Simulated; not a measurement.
```xyz
4

B     0.6219    0.1824   -0.4076
N    -0.0320    1.4999   -0.1688
O     1.3143   -0.7656   -0.6648
O    -1.1526    1.5063    0.2621
```

Geometry: PBE0-D3(BJ)/def2-SVP.

Computed with isolated molecule in a Gaussian basis; Kohn-Sham density functional theory, functional PBE0.

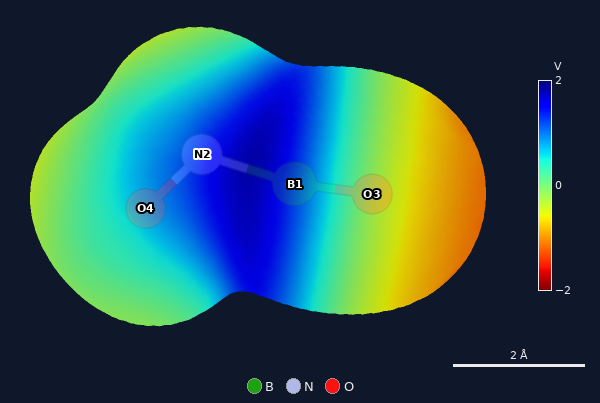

BNO₂ (SMILES O=BN=O). The molecular electrostatic potential painted on the density surface at 0.001 e/bohr³, seen across its widest extent; red is negative and blue positive.

**Where is the surface potential most negative and most positive?**

The most negative region (about −1.1 V) lies over O3, the most positive (about +1.8 V) over B1. O3 is a likely acceptor of a hydrogen bond.

Timing: the run behind this (4 atoms in its input) needed 3.9 s of wall time on one thread of Arm Neoverse V1. The host was shared with other jobs. The program was a development build.
